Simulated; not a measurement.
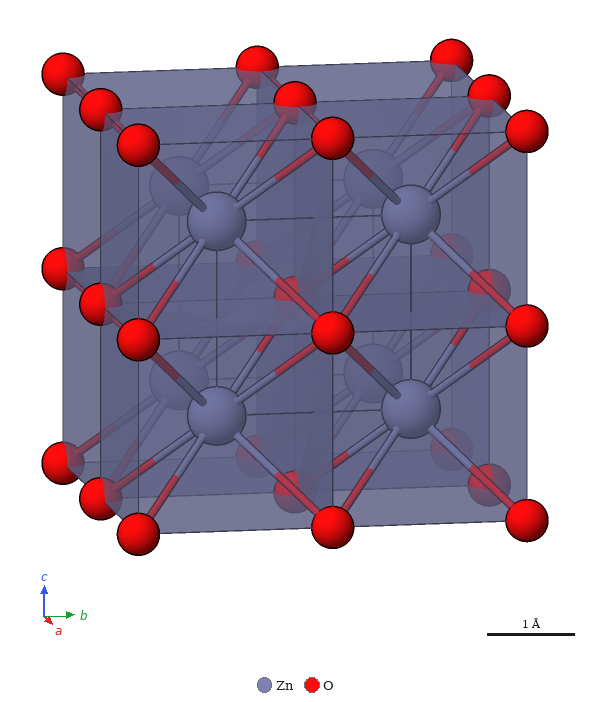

Fig. 1: The structure (polyhedral view of the cell of the calculation, seen slightly off an axis; polyhedra are completed across the faces of the cell).

**Single-point calculation, with input and output: ZnO**

- system: ZnO (Pm-3m, 2 atoms in the cell)
- method: DFT, PBE, PAW with the program's default frozen-core files, scalar-relativistic, no spin polarisation

Its volume is 0.62 times that of the source entry. It belongs to a series of runs on one base structure; here: volume scaled by 0.62, to set the pressure.

The program's output
```
Engine: dft, x86_64-unknown-linux-gnu
Pseudopotentials: kind: paw
Pseudopotential: Zn, paw, valence charge 12, recommended cutoff 420 eV (normal), Zn.paw
Pseudopotential: O, paw, valence charge 6, recommended cutoff 420 eV (normal), O.paw
Functional definition: PBE
  parameter kappa = 0.804
  parameter beta = 0.06672455060314922
  exchange = pbe_x(kappa = kappa, mu = beta*pi^2/3)
  correlation = pbe_c(beta = beta)
Crystal: 2 atoms, lattice volume = 12.048 Å³
Basis set: ecut = 420 eV, 251 PW (Γ), exchange–correlation on 32×32×32 points (8 copies of the dense FFT grid, shifted against one another)
Bands: 13, of which v1, the nominal top of the filled ones, is band 9 counted from 1 (8 counted from 0)
Symmetry: 48 space group operations
Space group: Pm-3m (ITA 221), of the structure as read, at distance tolerance 2.3e-5 Å
k-points: 165 of 4096
Non-local potential: Zn, projectors of the file, l = 0: 2, l = 1: 2, l = 2: 3, l = 3: 1
Non-local potential: O, projectors of the file, l = 0: 2, l = 1: 2, l = 2: 1
PAW form: soft (Blöchl's): semilocal exchange-correlation on the pseudo side does not see the compensation charge
PAW one-centre angular grid: Zn, 590 points (default); XC on 64 Gauss nodes
PAW one-centre angular grid: O, 110 points (default); XC on 64 Gauss nodes
Initial density: superposition of atomic densities (neutral atoms: chi_scale 0, normalization atom), corrected by the library's trained network
Initial wavefunctions: pseudopotential atomic-orbital guess
Functional: x = pbe(κ = 0.804, μ = 0.2195149727645171), c = pbe(β = 0.06672455060314922)
SCF iter   1: F=—  HF=-3882.043920 eV  |F-HF|=—  |Δ(HF+E_count)|=         —  Δρ=1.24e-2  dr2=1.06e-2  ethr=1.77e-3  ⟨swp⟩=5.4  Hψ=12353  notcnv=0
preconditioner: auto → none  [insulator: Δε(μ)=2.996 eV  Ē_g=21.575 eV  σ=0.100 eV  W_gap=1.00  n_scr=6 (ndim 8)  ℏωp=45.4 eV  f_vac=0.000  D(μ)=0.00/eV (n_scr^D=0)  ε∞_Penn≈5.4]
SCF iter   2: F=—  HF=-3882.041806 eV  |F-HF|=—  |Δ(HF+E_count)|=   2.11e-3  Δρ=5.39e-3  dr2=1.26e-3  ethr=5.88e-5  ⟨swp⟩=2.4  Hψ=4993  notcnv=0
SCF iter   3: F=—  HF=-3882.041897 eV  |F-HF|=—  |Δ(HF+E_count)|=   9.05e-5  Δρ=1.69e-3  dr2=1.18e-4  ethr=7.00e-6  ⟨swp⟩=2.8  Hψ=3424  notcnv=0
SCF iter   4: F=—  HF=-3882.042052 eV  |F-HF|=—  |Δ(HF+E_count)|=   1.55e-4  Δρ=2.13e-3  dr2=2.13e-4  ethr=6.54e-7  ⟨swp⟩=2.0  Hψ=3471  notcnv=0
SCF iter   5: F=—  HF=-3882.041987 eV  |F-HF|=—  |Δ(HF+E_count)|=   6.51e-5  Δρ=4.27e-4  dr2=9.24e-6  ethr=6.54e-7  ⟨swp⟩=2.0  Hψ=3332  notcnv=0
SCF iter   6: F=—  HF=-3882.041833 eV  |F-HF|=—  |Δ(HF+E_count)|=   1.54e-4  Δρ=5.09e-5  dr2=1.41e-7  ethr=5.13e-8  ⟨swp⟩=2.1  Hψ=3366  notcnv=0
SCF iter   7: F=-3882.041833 eV  HF=-3882.041833 eV  |F-HF|=8.07e-10  |Δ(HF+E_count)|=   1.53e-8  Δρ=3.36e-6  dr2=6.39e-10  ethr=5.56e-10  ⟨swp⟩=5.6  Hψ=10099  notcnv=0
SCF 1 converged in 7 iterations: F = -3882.041833 eV  dr2 = 6.39e-10
  greatest PAW one-centre occupation: 0.995 electrons in one spin orbital (limit 2), on the Zn atom at site 0 (counted from 0), in its partial waves of l = 2
```

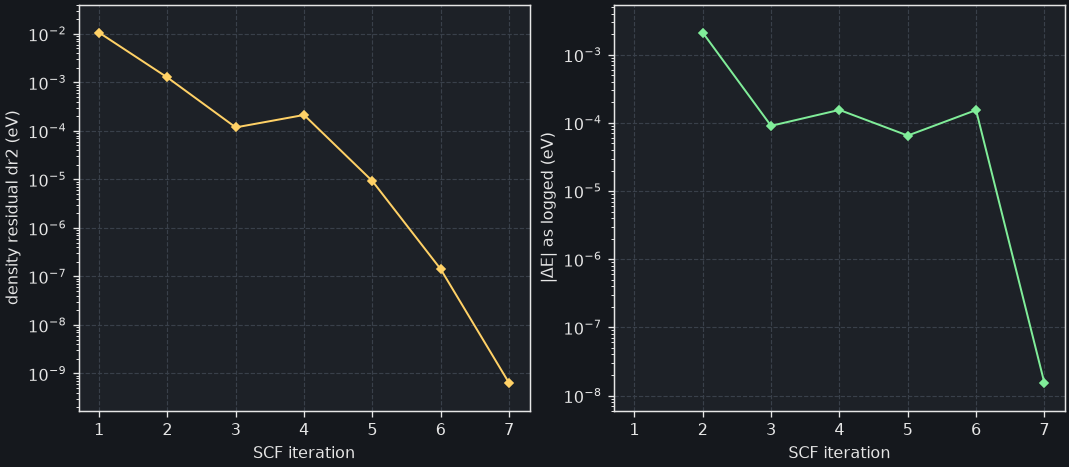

Fig. 2: Convergence of the self-consistent field: density residual dr2 and size of the energy change against the SCF iteration. The residual falls almost steadily, with no more than small rises.

```
SCF converged after 7 iterations
Free energy (F): -3882.041833 eV
Harris-Foulkes:  -3882.041833 eV  (|F-HF|=8.07e-10)
Internal energy: -3882.041833 eV  (E = F + TS)
E sigma→0 (E₀):  -3882.041833 eV
Fermi energy:    22.616989 eV
--- Per-component energies (eV) ---
  E_band       = 235.714719
  E_kinetic    = 326.797363
  E_local      = -1245.033426  (includes V_loc(G=0)·N_el)
  E_nonlocal   = 674.405075
  E_hartree    = 538.578868
  E_xc         = -216.616207
  E_vxc        = -154.114160  (∫ρ·V_xc dr)
  E_paw        = -1993.525063  (= ΣΔE_a)
  E_vpaw       = -443.499000  (= ΣTr[D̂ρ^β])
  E_aug_tail   = 0.002332  (compensation charges beyond the density's cutoff)
  E_ewald      = -1966.650775
  E_smearing   = -0.000000  (= −TS)
  E_closure    = 0.000000  (closes the sum)
  Σ components = -3882.041833   (vs F -3882.041833, Δ=0.00e0)
--- Forces (eV/Å), atoms counted from 1 ---
  atom   1  Zn    -0.00000000     0.00000000    -0.00000000
  atom   2  O      0.00000000    -0.00000000    -0.00000000
  max |Σ_I F_I| component: 6.28e-30 eV/Å
--- Stress (GPa, compression-positive) ---
      226.203988       0.000000       0.000000
        0.000000     226.203988       0.000000
        0.000000       0.000000     226.203988
  P = ⅓ Tr σ = 226.2040 GPa (2262.040 kbar)
--- Band table (eV; the first three rows and the last of 165) ---
  k-point 0: bands = ["-3.0168", "12.1946", "12.1946", "14.9040", "14.9040", "14.9040", "18.0609", "18.0609", "18.0609", "23.9030", "37.3080", "37.3080", "45.8690"]
  k-point 1: bands = ["-2.9382", "12.1816", "12.2099", "14.7891", "14.7891", "14.9075", "17.6651", "18.2100", "18.2100", "24.2407", "37.2884", "37.3439", "45.6970"]
  k-point 2: bands = ["-2.7064", "12.0861", "12.2536", "14.5044", "14.5044", "14.9176", "16.7968", "18.5953", "18.5953", "25.0076", "37.1366", "37.4519", "45.1824"]
  k-point 164: bands = ["3.8408", "9.8128", "9.8128", "9.8128", "15.5762", "15.5762", "19.6255", "19.6255", "19.6255", "26.6664", "26.6664", "26.6664", "37.8131"]
```

This output came from the following input.

Input file
```yaml
crystal:
  lattice:
    - [2.2924628032, 0.0, 0.0]
    - [0.0, 2.2924628032, 0.0]
    - [0.0, 0.0, 2.2924628032]
  atoms:
    - { symbol: Zn, position: [0.0, 0.0, 0.0] }
    - { symbol: O, position: [0.5, 0.5, 0.5] }
kpoints:
  mp_grid: { grid: [16, 16, 16] }
scf:
  occupations: { method: fermi_dirac, width: 0.1 }
hamiltonian:
  xc: pbe
  pseudopotentials: { kind: paw }
output:
  forces: true
  stress: true
  eigenvalues: true
```

Command:
```bash
dft run input.yaml --threads 1 --pin off --max-ram 3584MiB --backend cpu --events-out ev --progress --plain --runs-dir out
```

Results in brief

| quantity | value |
| --- | --- |
| outcome | converged |
| space group (tolerance 0.01 Å) | Pm-3m (221) |
| electrons treated | 18 |
| free energy | −3882.0418 eV |
| Fermi energy | 22.617 eV |
| pressure | 226.20 GPa |
| largest force (length of the vector) | under 0.001 eV/Å |
| hardware | 1 thread of Intel Xeon (Sapphire Rapids), 64 GiB of memory available, shared host |
| wall time | 1.4 s |
| peak memory | 0.35 GiB |

Remarks

The cell is under a pressure of 226 GPa at this level, so it is not at its equilibrium volume.
